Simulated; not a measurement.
**CH6BClO: density, localisation and related maps**

Input

```
crystal:
  periodic: [false, false, false]
  atoms:
    - {symbol: B, position_ang: [-0.704500, 0.890130, -0.699024]}
    - {symbol: O, position_ang: [-0.310818, 0.104837, 0.655745]}
    - {symbol: C, position_ang: [0.513815, -1.068171, 0.498009]}
    - {symbol: H, position_ang: [-1.125428, 0.029138, -1.420119]}
    - {symbol: H, position_ang: [-1.468034, 1.732862, -0.319583]}
    - {symbol: H, position_ang: [0.136978, 0.741655, 1.228595]}
    - {symbol: Cl, position_ang: [0.881833, 1.621255, -1.308648]}
    - {symbol: H, position_ang: [0.713192, -1.482432, 1.485013]}
    - {symbol: H, position_ang: [-0.071056, -1.763805, -0.097103]}
    - {symbol: H, position_ang: [1.434117, -0.805469, -0.022784]}
basis:
  gaussian: {orbitals: def2-TZVPP}
hamiltonian: {xc: pbe0, dispersion: d4}
output: {orbitals: {seedname: orbitals}}
```

Command:

```sh
dft run in.yaml --threads 4 --pin off --events-out ev --progress --plain --max-ram 9574MiB
```

The product side of a reaction path; geometry: PBE0-D4/def2-TZVP.

Computed with an electronic-structure code, RKS PBE0-D4/def2-TZVPP.

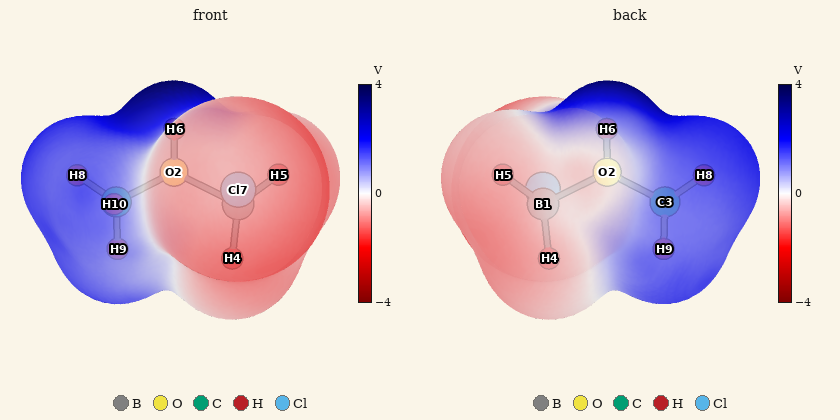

Figure 1. The molecular electrostatic potential painted on the density surface at 0.002 e/bohr³, seen from the front and from behind; red is negative and blue positive.

Where is the surface potential most negative and most positive?

The most negative region (about −1.3 V) lies over Cl7, the most positive (about +3.6 V) over H6.

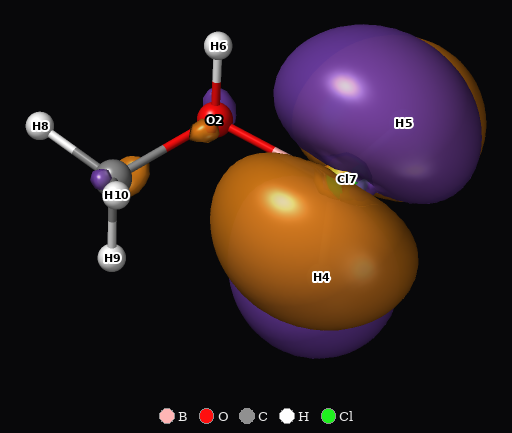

Figure 2. The HOMO at ±0.08 Å⁻³ᐟ² (orange and purple are the two phases), seen at a tilt.

Describe this orbital and give its energy.

By Hirshfeld shares it lies mainly on Cl7 (about 65 %), B1 (about 15 %), H5 (about 10 %) and H4 (about 10 %). Its energy is −7.45 eV.

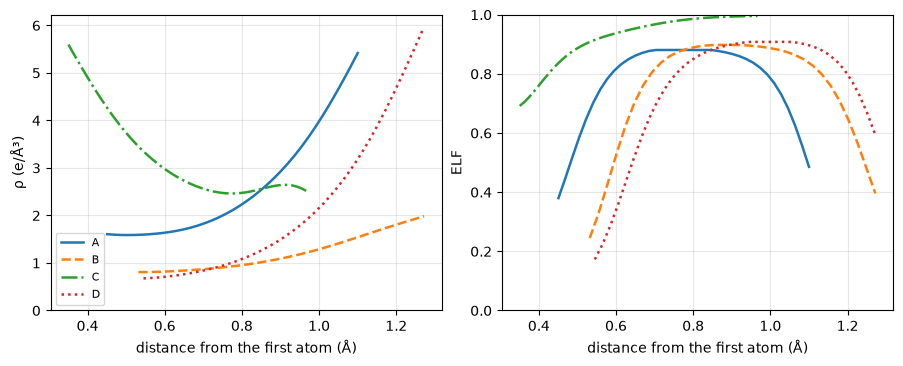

Figure 3. Electron density and electron localisation function along straight lines between neighbouring atoms. The curves leave out the atomic cores.

Which curve belongs to which contact (B–Cl, B–O, C–O and O–H)? The first atom named is at distance zero.

Curve A: C–O (1.44 Å): the density is about 1.9 e/Å³ at the midpoint, with its minimum of 1.6 e/Å³ about 0.5 Å from C; the ELF peaks at about 0.90 between the atoms: a polar covalent bond. Curve B: B–Cl (1.85 Å): the density is about 1.1 e/Å³ at the midpoint; the ELF peaks at about 0.90 between the atoms; a polar covalent bond. Curve C: O–H (0.97 Å): the density is about 3.9 e/Å³ at the midpoint; the ELF climbs to about 1 towards the hydrogen, as it does in any bond to H; a covalent bond by its length. Curve D: B–O (1.61 Å): ρ is about 1.1 e/Å³ halfway; the ELF peaks at about 0.90 between the atoms: a polar covalent bond.

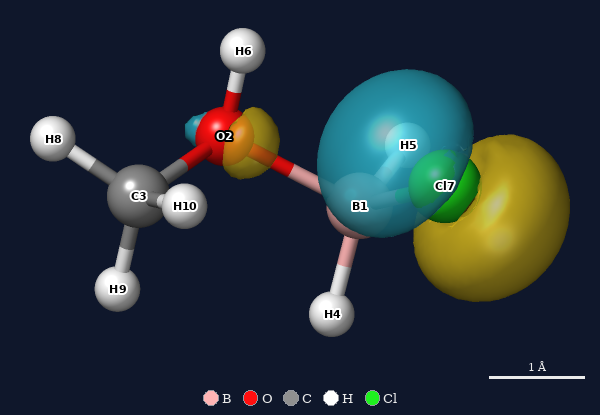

Figure 4. The HOMO−1 at ±0.2 Å⁻³ᐟ² (yellow and cyan are the two phases), seen at a tilt.

What is the character of this orbital?

It lies mainly on Cl7 (about 85 %); largely a lone pair of Cl7. Its energy is −8.22 eV.

Timing: the PBE0-D4/def2-TZVPP run behind this (10 atoms in its input) took 3.9 s of wall time on 4 threads of Intel Xeon at 2.5 GHz. The host was shared with other jobs. The program was a development build.
